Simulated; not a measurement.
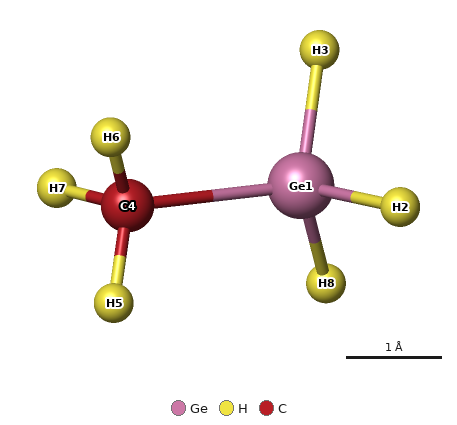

The input geometry (ball-and-stick view, seen at a tilt; atoms are numbered from 1 in the order of the input). Sticks mark near contacts.

# CH6Ge: molecular dynamics (part 1 of 3)

The run: molecular dynamics of CH6Ge. Method and program: RKS PBE-D4/def2-SVP.

It belongs to a series of runs on one base structure; here: dynamics from the start. Figures and captions count atoms from 1; the log counts them from 0 in places.

## Input file
```yaml
crystal:
  periodic: [false, false, false]
  atoms:
    - { symbol: Ge, position_ang: [0.000317, -7.0e-05, 0.000331] }
    - { symbol: H, position_ang: [-0.243933, -0.182863, 1.522954] }
    - { symbol: H, position_ang: [1.529335, 0.120112, -0.242817] }
    - { symbol: C, position_ang: [-0.927179, 1.606495, -0.655568] }
    - { symbol: H, position_ang: [-2.019529, 1.508802, -0.503012] }
    - { symbol: H, position_ang: [-0.573092, 2.503643, -0.111698] }
    - { symbol: H, position_ang: [-0.732437, 1.748438, -1.736296] }
    - { symbol: H, position_ang: [-0.518483, -1.264157, -0.737494] }
basis:
  gaussian: { orbitals: def2-SVP }
hamiltonian:
  xc: pbe
  dispersion: d4
md:
  timestep: 0.25
  n_steps: 250
  ensemble: nve_milne
  temperature: 400.0
  initial_velocities: maxwell_boltzmann
  seed: 932388
  masses: [{ species: H, mass: 10.0 }]
```

Run on 1 thread of Arm Neoverse V1, 24 GiB of memory available, shared host.

Launch command:
```bash
dft run input.yaml --threads 1 --pin off --max-ram 2048MiB --backend cpu --events-out ev --progress --plain --runs-dir out
```

## Output
```
Engine: dft, aarch64-unknown-linux-gnu
Functional definition: PBE
  parameter kappa = 0.804
  parameter beta = 0.06672455060314922
  exchange = pbe_x(kappa = kappa, mu = beta*pi^2/3)
  correlation = pbe_c(beta = beta)
857 factors; their error is unknown
mean field evaluation 1: about -57627.9138 eV, gradient 5.4e1 eV
mean field evaluation 2: about -57617.7426 eV, gradient 7.7e1 eV
mean field evaluation 4: about -57634.5434 eV, gradient 2.4e0 eV
mean field evaluation 8: about -57634.5104 eV, gradient 2.9e-2 eV
mean field -57634.51041293 eV, -2118.0291916010 hartree, gradient 3.5e-5 eV, S^2 0.000000; 0 other end points of the search recorded, 0 dependent functions left out
the calculation of the forces begins
reference -57634.51044607 eV, -2118.0291928186 hartree; 22, 22 occupied and 54, 54 virtual orbitals, 857 factors
md step     0: t =     0.00 fs  T =   400.0 K  F+E_penalty+E_count = -57634.61232604 eV  E_kin = 0.310224 eV  conserved = -57634.30210204 eV  (23 SCF iters)
these checks for a lower state are left out or cut short: starts, cluster_reference, orbital_swaps, neighbouring_geometries, increment
857 factors; their error is unknown
mean field evaluation 16: about -57634.5100 eV, gradient 2.1e-1 eV
mean field -57634.51007156 eV, -2118.0291790559 hartree, gradient 1.1e-5 eV, S^2 0.000000; 0 other end points of the search recorded, 0 dependent functions left out
the calculation of the forces begins
reference -57634.51010470 eV, -2118.0291802738 hartree; 22, 22 occupied and 54, 54 virtual orbitals, 857 factors
md step     1: t =     0.25 fs  T =   399.5 K  F+E_penalty+E_count = -57634.61196726 eV  E_kin = 0.309865 eV  conserved = -57634.30210207 eV  (21 SCF iters)
[... from here on the SCF iterations and repeated set-up lines of each step are left out, up to the last step ...]
md step     2: t =     0.50 fs  T =   398.2 K  F+E_penalty+E_count = -57634.61089714 eV  E_kin = 0.308795 eV  conserved = -57634.30210192 eV  (21 SCF iters)
md step     3: t =     0.75 fs  T =   395.9 K  F+E_penalty+E_count = -57634.60912251 eV  E_kin = 0.307020 eV  conserved = -57634.30210219 eV  (20 SCF iters)
md step     4: t =     1.00 fs  T =   392.7 K  F+E_penalty+E_count = -57634.60665604 eV  E_kin = 0.304554 eV  conserved = -57634.30210209 eV  (21 SCF iters)
md step     5: t =     1.25 fs  T =   388.6 K  F+E_penalty+E_count = -57634.60351737 eV  E_kin = 0.301415 eV  conserved = -57634.30210223 eV  (20 SCF iters)
md step     6: t =     1.50 fs  T =   383.8 K  F+E_penalty+E_count = -57634.59973188 eV  E_kin = 0.297629 eV  conserved = -57634.30210251 eV  (20 SCF iters)
md step     7: t =     1.75 fs  T =   378.1 K  F+E_penalty+E_count = -57634.59533107 eV  E_kin = 0.293229 eV  conserved = -57634.30210243 eV  (21 SCF iters)
md step     8: t =     2.00 fs  T =   371.7 K  F+E_penalty+E_count = -57634.59035257 eV  E_kin = 0.288250 eV  conserved = -57634.30210241 eV  (20 SCF iters)
md step     9: t =     2.25 fs  T =   364.6 K  F+E_penalty+E_count = -57634.58483943 eV  E_kin = 0.282737 eV  conserved = -57634.30210252 eV  (20 SCF iters)
md step    10: t =     2.50 fs  T =   356.8 K  F+E_penalty+E_count = -57634.57883983 eV  E_kin = 0.276737 eV  conserved = -57634.30210246 eV  (20 SCF iters)
md step    11: t =     2.75 fs  T =   348.5 K  F+E_penalty+E_count = -57634.57240656 eV  E_kin = 0.270304 eV  conserved = -57634.30210244 eV  (20 SCF iters)
md step    12: t =     3.00 fs  T =   339.7 K  F+E_penalty+E_count = -57634.56559660 eV  E_kin = 0.263494 eV  conserved = -57634.30210254 eV  (21 SCF iters)
md step    13: t =     3.25 fs  T =   330.6 K  F+E_penalty+E_count = -57634.55847037 eV  E_kin = 0.256368 eV  conserved = -57634.30210249 eV  (20 SCF iters)
md step    14: t =     3.50 fs  T =   321.0 K  F+E_penalty+E_count = -57634.55109105 eV  E_kin = 0.248989 eV  conserved = -57634.30210247 eV  (21 SCF iters)
md step    15: t =     3.75 fs  T =   311.3 K  F+E_penalty+E_count = -57634.54352395 eV  E_kin = 0.241421 eV  conserved = -57634.30210256 eV  (20 SCF iters)
md step    16: t =     4.00 fs  T =   301.4 K  F+E_penalty+E_count = -57634.53583558 eV  E_kin = 0.233733 eV  conserved = -57634.30210250 eV  (20 SCF iters)
md step    17: t =     4.25 fs  T =   291.4 K  F+E_penalty+E_count = -57634.52809292 eV  E_kin = 0.225990 eV  conserved = -57634.30210248 eV  (21 SCF iters)
md step    18: t =     4.50 fs  T =   281.4 K  F+E_penalty+E_count = -57634.52036252 eV  E_kin = 0.218260 eV  conserved = -57634.30210256 eV  (20 SCF iters)
md step    19: t =     4.75 fs  T =   271.6 K  F+E_penalty+E_count = -57634.51270970 eV  E_kin = 0.210607 eV  conserved = -57634.30210251 eV  (21 SCF iters)
md step    20: t =     5.00 fs  T =   261.9 K  F+E_penalty+E_count = -57634.50519763 eV  E_kin = 0.203095 eV  conserved = -57634.30210246 eV  (20 SCF iters)
md step    21: t =     5.25 fs  T =   252.4 K  F+E_penalty+E_count = -57634.49788657 eV  E_kin = 0.195784 eV  conserved = -57634.30210244 eV  (19 SCF iters)
md step    22: t =     5.50 fs  T =   243.3 K  F+E_penalty+E_count = -57634.49083323 eV  E_kin = 0.188731 eV  conserved = -57634.30210239 eV  (23 SCF iters)
md step    23: t =     5.75 fs  T =   234.7 K  F+E_penalty+E_count = -57634.48408968 eV  E_kin = 0.181987 eV  conserved = -57634.30210239 eV  (20 SCF iters)
md step    24: t =     6.00 fs  T =   226.4 K  F+E_penalty+E_count = -57634.47770293 eV  E_kin = 0.175601 eV  conserved = -57634.30210243 eV  (20 SCF iters)
md step    25: t =     6.25 fs  T =   218.7 K  F+E_penalty+E_count = -57634.47171434 eV  E_kin = 0.169612 eV  conserved = -57634.30210241 eV  (20 SCF iters)
md step    26: t =     6.50 fs  T =   211.5 K  F+E_penalty+E_count = -57634.46615904 eV  E_kin = 0.164057 eV  conserved = -57634.30210240 eV  (19 SCF iters)
md step    27: t =     6.75 fs  T =   205.0 K  F+E_penalty+E_count = -57634.46106646 eV  E_kin = 0.158963 eV  conserved = -57634.30210332 eV  (19 SCF iters)
md step    28: t =     7.00 fs  T =   199.0 K  F+E_penalty+E_count = -57634.45645647 eV  E_kin = 0.154353 eV  conserved = -57634.30210333 eV  (19 SCF iters)
md step    29: t =     7.25 fs  T =   193.7 K  F+E_penalty+E_count = -57634.45234456 eV  E_kin = 0.150241 eV  conserved = -57634.30210330 eV  (20 SCF iters)
md step    30: t =     7.50 fs  T =   189.1 K  F+E_penalty+E_count = -57634.44873817 eV  E_kin = 0.146635 eV  conserved = -57634.30210332 eV  (20 SCF iters)
md step    31: t =     7.75 fs  T =   185.1 K  F+E_penalty+E_count = -57634.44563761 eV  E_kin = 0.143534 eV  conserved = -57634.30210333 eV  (20 SCF iters)
md step    32: t =     8.00 fs  T =   181.7 K  F+E_penalty+E_count = -57634.44303626 eV  E_kin = 0.140933 eV  conserved = -57634.30210332 eV  (20 SCF iters)
md step    33: t =     8.25 fs  T =   179.0 K  F+E_penalty+E_count = -57634.44092077 eV  E_kin = 0.138817 eV  conserved = -57634.30210332 eV  (20 SCF iters)
md step    34: t =     8.50 fs  T =   176.9 K  F+E_penalty+E_count = -57634.43927140 eV  E_kin = 0.137168 eV  conserved = -57634.30210327 eV  (19 SCF iters)
md step    35: t =     8.75 fs  T =   175.3 K  F+E_penalty+E_count = -57634.43806271 eV  E_kin = 0.135959 eV  conserved = -57634.30210326 eV  (20 SCF iters)
md step    36: t =     9.00 fs  T =   174.3 K  F+E_penalty+E_count = -57634.43726372 eV  E_kin = 0.135160 eV  conserved = -57634.30210325 eV  (19 SCF iters)
md step    37: t =     9.25 fs  T =   173.7 K  F+E_penalty+E_count = -57634.43683873 eV  E_kin = 0.134735 eV  conserved = -57634.30210328 eV  (19 SCF iters)
md step    38: t =     9.50 fs  T =   173.6 K  F+E_penalty+E_count = -57634.43674793 eV  E_kin = 0.134645 eV  conserved = -57634.30210327 eV  (20 SCF iters)
md step    39: t =     9.75 fs  T =   173.9 K  F+E_penalty+E_count = -57634.43694815 eV  E_kin = 0.134845 eV  conserved = -57634.30210324 eV  (20 SCF iters)
md step    40: t =    10.00 fs  T =   174.4 K  F+E_penalty+E_count = -57634.43739353 eV  E_kin = 0.135290 eV  conserved = -57634.30210328 eV  (20 SCF iters)
md step    41: t =    10.25 fs  T =   175.3 K  F+E_penalty+E_count = -57634.43803631 eV  E_kin = 0.135933 eV  conserved = -57634.30210327 eV  (20 SCF iters)
md step    42: t =    10.50 fs  T =   176.3 K  F+E_penalty+E_count = -57634.43882761 eV  E_kin = 0.136724 eV  conserved = -57634.30210323 eV  (19 SCF iters)
md step    43: t =    10.75 fs  T =   177.4 K  F+E_penalty+E_count = -57634.43971813 eV  E_kin = 0.137615 eV  conserved = -57634.30210328 eV  (20 SCF iters)
md step    44: t =    11.00 fs  T =   178.7 K  F+E_penalty+E_count = -57634.44065892 eV  E_kin = 0.138556 eV  conserved = -57634.30210325 eV  (20 SCF iters)
md step    45: t =    11.25 fs  T =   179.9 K  F+E_penalty+E_count = -57634.44160220 eV  E_kin = 0.139499 eV  conserved = -57634.30210319 eV  (20 SCF iters)
md step    46: t =    11.50 fs  T =   181.0 K  F+E_penalty+E_count = -57634.44250182 eV  E_kin = 0.140399 eV  conserved = -57634.30210324 eV  (24 SCF iters)
md step    47: t =    11.75 fs  T =   182.1 K  F+E_penalty+E_count = -57634.44331404 eV  E_kin = 0.141211 eV  conserved = -57634.30210325 eV  (20 SCF iters)
md step    48: t =    12.00 fs  T =   183.0 K  F+E_penalty+E_count = -57634.44399806 eV  E_kin = 0.141895 eV  conserved = -57634.30210318 eV  (20 SCF iters)
md step    49: t =    12.25 fs  T =   183.6 K  F+E_penalty+E_count = -57634.44451655 eV  E_kin = 0.142413 eV  conserved = -57634.30210324 eV  (20 SCF iters)
md step    50: t =    12.50 fs  T =   184.0 K  F+E_penalty+E_count = -57634.44483610 eV  E_kin = 0.142733 eV  conserved = -57634.30210325 eV  (20 SCF iters)
md step    51: t =    12.75 fs  T =   184.2 K  F+E_penalty+E_count = -57634.44492757 eV  E_kin = 0.142824 eV  conserved = -57634.30210317 eV  (20 SCF iters)
md step    52: t =    13.00 fs  T =   183.9 K  F+E_penalty+E_count = -57634.44476640 eV  E_kin = 0.142663 eV  conserved = -57634.30210320 eV  (20 SCF iters)
md step    53: t =    13.25 fs  T =   183.4 K  F+E_penalty+E_count = -57634.44433300 eV  E_kin = 0.142230 eV  conserved = -57634.30210321 eV  (20 SCF iters)
md step    54: t =    13.50 fs  T =   182.5 K  F+E_penalty+E_count = -57634.44361267 eV  E_kin = 0.141510 eV  conserved = -57634.30210313 eV  (20 SCF iters)
md step    55: t =    13.75 fs  T =   181.1 K  F+E_penalty+E_count = -57634.44259584 eV  E_kin = 0.140493 eV  conserved = -57634.30210320 eV  (20 SCF iters)
md step    56: t =    14.00 fs  T =   179.5 K  F+E_penalty+E_count = -57634.44127810 eV  E_kin = 0.139175 eV  conserved = -57634.30210322 eV  (20 SCF iters)
md step    57: t =    14.25 fs  T =   177.4 K  F+E_penalty+E_count = -57634.43966059 eV  E_kin = 0.137557 eV  conserved = -57634.30210362 eV  (20 SCF iters)
md step    58: t =    14.50 fs  T =   174.9 K  F+E_penalty+E_count = -57634.43774802 eV  E_kin = 0.135644 eV  conserved = -57634.30210370 eV  (20 SCF iters)
md step    59: t =    14.75 fs  T =   172.1 K  F+E_penalty+E_count = -57634.43555128 eV  E_kin = 0.133448 eV  conserved = -57634.30210373 eV  (20 SCF iters)
md step    60: t =    15.00 fs  T =   168.9 K  F+E_penalty+E_count = -57634.43308543 eV  E_kin = 0.130982 eV  conserved = -57634.30210364 eV  (20 SCF iters)
md step    61: t =    15.25 fs  T =   165.4 K  F+E_penalty+E_count = -57634.43036982 eV  E_kin = 0.128266 eV  conserved = -57634.30210371 eV  (20 SCF iters)
md step    62: t =    15.50 fs  T =   161.6 K  F+E_penalty+E_count = -57634.42742780 eV  E_kin = 0.125324 eV  conserved = -57634.30210374 eV  (20 SCF iters)
md step    63: t =    15.75 fs  T =   157.5 K  F+E_penalty+E_count = -57634.42428634 eV  E_kin = 0.122183 eV  conserved = -57634.30210365 eV  (20 SCF iters)
md step    64: t =    16.00 fs  T =   153.3 K  F+E_penalty+E_count = -57634.42097565 eV  E_kin = 0.118872 eV  conserved = -57634.30210374 eV  (20 SCF iters)
md step    65: t =    16.25 fs  T =   148.8 K  F+E_penalty+E_count = -57634.41752869 eV  E_kin = 0.115425 eV  conserved = -57634.30210379 eV  (20 SCF iters)
md step    66: t =    16.50 fs  T =   144.3 K  F+E_penalty+E_count = -57634.41398077 eV  E_kin = 0.111877 eV  conserved = -57634.30210371 eV  (20 SCF iters)
md step    67: t =    16.75 fs  T =   139.6 K  F+E_penalty+E_count = -57634.41036914 eV  E_kin = 0.108265 eV  conserved = -57634.30210377 eV  (20 SCF iters)
md step    68: t =    17.00 fs  T =   134.9 K  F+E_penalty+E_count = -57634.40673240 eV  E_kin = 0.104629 eV  conserved = -57634.30210380 eV  (20 SCF iters)
md step    69: t =    17.25 fs  T =   130.2 K  F+E_penalty+E_count = -57634.40311007 eV  E_kin = 0.101006 eV  conserved = -57634.30210372 eV  (20 SCF iters)
md step    70: t =    17.50 fs  T =   125.6 K  F+E_penalty+E_count = -57634.39954210 eV  E_kin = 0.097438 eV  conserved = -57634.30210377 eV  (24 SCF iters)
md step    71: t =    17.75 fs  T =   121.2 K  F+E_penalty+E_count = -57634.39606839 eV  E_kin = 0.093965 eV  conserved = -57634.30210381 eV  (20 SCF iters)
md step    72: t =    18.00 fs  T =   116.9 K  F+E_penalty+E_count = -57634.39272831 eV  E_kin = 0.090625 eV  conserved = -57634.30210373 eV  (20 SCF iters)
md step    73: t =    18.25 fs  T =   112.8 K  F+E_penalty+E_count = -57634.38956024 eV  E_kin = 0.087456 eV  conserved = -57634.30210378 eV  (20 SCF iters)
md step    74: t =    18.50 fs  T =   109.0 K  F+E_penalty+E_count = -57634.38660117 eV  E_kin = 0.084497 eV  conserved = -57634.30210381 eV  (20 SCF iters)
md step    75: t =    18.75 fs  T =   105.4 K  F+E_penalty+E_count = -57634.38388623 eV  E_kin = 0.081782 eV  conserved = -57634.30210375 eV  (20 SCF iters)
md step    76: t =    19.00 fs  T =   102.3 K  F+E_penalty+E_count = -57634.38144835 eV  E_kin = 0.079345 eV  conserved = -57634.30210379 eV  (20 SCF iters)
md step    77: t =    19.25 fs  T =    99.6 K  F+E_penalty+E_count = -57634.37931794 eV  E_kin = 0.077214 eV  conserved = -57634.30210387 eV  (20 SCF iters)
md step    78: t =    19.50 fs  T =    97.2 K  F+E_penalty+E_count = -57634.37752233 eV  E_kin = 0.075419 eV  conserved = -57634.30210382 eV  (20 SCF iters)
md step    79: t =    19.75 fs  T =    95.4 K  F+E_penalty+E_count = -57634.37608586 eV  E_kin = 0.073982 eV  conserved = -57634.30210384 eV  (20 SCF iters)
md step    80: t =    20.00 fs  T =    94.0 K  F+E_penalty+E_count = -57634.37502933 eV  E_kin = 0.072925 eV  conserved = -57634.30210387 eV  (20 SCF iters)
md step    81: t =    20.25 fs  T =    93.2 K  F+E_penalty+E_count = -57634.37436901 eV  E_kin = 0.072266 eV  conserved = -57634.30210293 eV  (20 SCF iters)
md step    82: t =    20.50 fs  T =    92.9 K  F+E_penalty+E_count = -57634.37412004 eV  E_kin = 0.072017 eV  conserved = -57634.30210299 eV  (20 SCF iters)
md step    83: t =    20.75 fs  T =    93.1 K  F+E_penalty+E_count = -57634.37429085 eV  E_kin = 0.072188 eV  conserved = -57634.30210300 eV  (20 SCF iters)
md step    84: t =    21.00 fs  T =    93.8 K  F+E_penalty+E_count = -57634.37488677 eV  E_kin = 0.072784 eV  conserved = -57634.30210298 eV  (20 SCF iters)
md step    85: t =    21.25 fs  T =    95.2 K  F+E_penalty+E_count = -57634.37590901 eV  E_kin = 0.073806 eV  conserved = -57634.30210299 eV  (19 SCF iters)
md step    86: t =    21.50 fs  T =    97.0 K  F+E_penalty+E_count = -57634.37735464 eV  E_kin = 0.075252 eV  conserved = -57634.30210299 eV  (20 SCF iters)
md step    87: t =    21.75 fs  T =    99.4 K  F+E_penalty+E_count = -57634.37921664 eV  E_kin = 0.077114 eV  conserved = -57634.30210302 eV  (20 SCF iters)
md step    88: t =    22.00 fs  T =   102.4 K  F+E_penalty+E_count = -57634.38148391 eV  E_kin = 0.079381 eV  conserved = -57634.30210302 eV  (20 SCF iters)
md step    89: t =    22.25 fs  T =   105.8 K  F+E_penalty+E_count = -57634.38414149 eV  E_kin = 0.082038 eV  conserved = -57634.30210302 eV  (20 SCF iters)
md step    90: t =    22.50 fs  T =   109.7 K  F+E_penalty+E_count = -57634.38717059 eV  E_kin = 0.085068 eV  conserved = -57634.30210302 eV  (20 SCF iters)
md step    91: t =    22.75 fs  T =   114.0 K  F+E_penalty+E_count = -57634.39054868 eV  E_kin = 0.088446 eV  conserved = -57634.30210285 eV  (20 SCF iters)
md step    92: t =    23.00 fs  T =   118.8 K  F+E_penalty+E_count = -57634.39425029 eV  E_kin = 0.092147 eV  conserved = -57634.30210285 eV  (20 SCF iters)
md step    93: t =    23.25 fs  T =   124.0 K  F+E_penalty+E_count = -57634.39824629 eV  E_kin = 0.096143 eV  conserved = -57634.30210286 eV  (20 SCF iters)
md step    94: t =    23.50 fs  T =   129.5 K  F+E_penalty+E_count = -57634.40250484 eV  E_kin = 0.100402 eV  conserved = -57634.30210285 eV  (20 SCF iters)
md step    95: t =    23.75 fs  T =   135.2 K  F+E_penalty+E_count = -57634.40699149 eV  E_kin = 0.104889 eV  conserved = -57634.30210284 eV  (24 SCF iters)
md step    96: t =    24.00 fs  T =   141.3 K  F+E_penalty+E_count = -57634.41166948 eV  E_kin = 0.109567 eV  conserved = -57634.30210287 eV  (20 SCF iters)
md step    97: t =    24.25 fs  T =   147.5 K  F+E_penalty+E_count = -57634.41650013 eV  E_kin = 0.114397 eV  conserved = -57634.30210284 eV  (20 SCF iters)
md step    98: t =    24.50 fs  T =   153.9 K  F+E_penalty+E_count = -57634.42144313 eV  E_kin = 0.119340 eV  conserved = -57634.30210283 eV  (20 SCF iters)
md step    99: t =    24.75 fs  T =   160.3 K  F+E_penalty+E_count = -57634.42645648 eV  E_kin = 0.124354 eV  conserved = -57634.30210238 eV  (19 SCF iters)
md step   100: t =    25.00 fs  T =   166.8 K  F+E_penalty+E_count = -57634.43149881 eV  E_kin = 0.129396 eV  conserved = -57634.30210233 eV  (20 SCF iters)
md step   101: t =    25.25 fs  T =   173.3 K  F+E_penalty+E_count = -57634.43652661 eV  E_kin = 0.134424 eV  conserved = -57634.30210217 eV  (20 SCF iters)
md step   102: t =    25.50 fs  T =   179.7 K  F+E_penalty+E_count = -57634.44149716 eV  E_kin = 0.139395 eV  conserved = -57634.30210206 eV  (21 SCF iters)
md step   103: t =    25.75 fs  T =   186.0 K  F+E_penalty+E_count = -57634.44636793 eV  E_kin = 0.144266 eV  conserved = -57634.30210188 eV  (21 SCF iters)
md step   104: t =    26.00 fs  T =   192.1 K  F+E_penalty+E_count = -57634.45109719 eV  E_kin = 0.148995 eV  conserved = -57634.30210188 eV  (21 SCF iters)
md step   105: t =    26.25 fs  T =   198.0 K  F+E_penalty+E_count = -57634.45564410 eV  E_kin = 0.153542 eV  conserved = -57634.30210193 eV  (21 SCF iters)
md step   106: t =    26.50 fs  T =   203.6 K  F+E_penalty+E_count = -57634.45996946 eV  E_kin = 0.157868 eV  conserved = -57634.30210187 eV  (21 SCF iters)
```

Time and hardware: the PBE-D4/def2-SVP dynamics run behind this (8 atoms in its input) needed 6.6 min (wall time) on one thread of Arm Neoverse V1. The machine was shared, and the program was a development build.
